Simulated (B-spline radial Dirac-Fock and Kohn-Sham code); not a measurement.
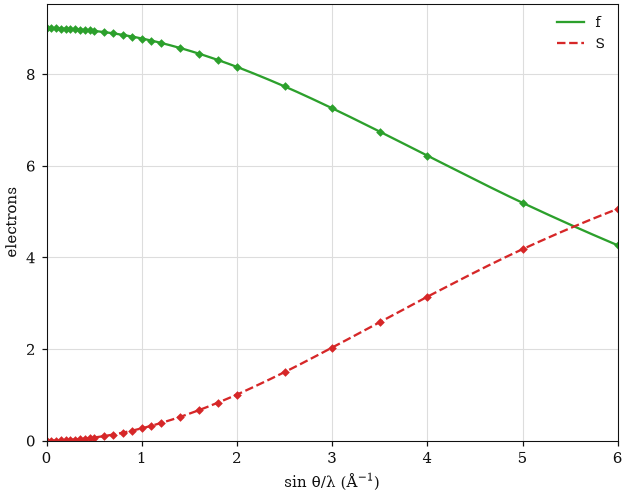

The X-ray form factor f and the incoherent scattering function S against sin θ/λ. The calculation used the spherical Dirac–Fock density (average of configuration), S by Waller and Hartree (a radial B-spline solver).

Q: The nuclear charge is 84. What is the species?

A: Po⁷⁵⁺: f(0) = 9 electrons, so the charge is 84 − 9 = +75.
